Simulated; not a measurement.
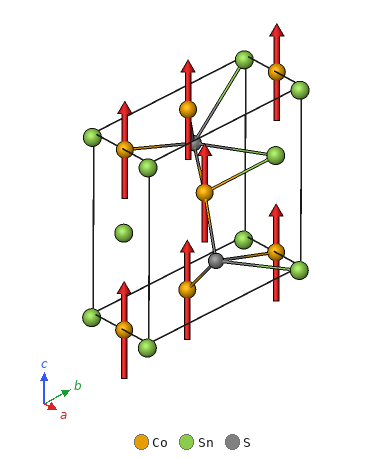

We look at a ball-and-stick model of the crystal slightly off an axis. One cell (the run's own, in a reduced setting) is framed, with atoms on its boundary repeated. Arrows are the site magnetic moments above 0.25 μB (those induced on non-metal atoms are left out); longer means larger, and red and blue are up and down (without spin-orbit coupling the axis itself is arbitrary).

This is the lowest state found for Co3Sn2S2. Electronic-structure method: DFT, PAW plane waves, r2SCAN+U. Parameters: a plane-wave cutoff of 500 eV, k-points about 0.37 Å⁻¹ apart, Gaussian smearing of 0.29 eV, U_eff = 4.35 eV on Co d, collinear spins.

Question: Read the magnetic state from the picture.

Answer: Ferromagnetic (within this cell). Site moments: 3 Co +1.5 to +1.6 μB. The net spin moment of the whole cell is 4.2 μB, including what lies between the atoms and on sites without an arrow.

The picture shows a known structure type with the cell strained and the atoms shaken on purpose; the geometry isn't optimised. It was the input of a calculation with the program.

At this level of theory the cell isn't at rest (compressed, at 21 GPa), so its distances can differ from those at equilibrium, the more so the softer the solid, and its magnetic state may change on relaxation.

Cost: the run behind this (7 atoms in its input) took 4.1 min of wall time on one thread (processor not recorded). The program was a development build.
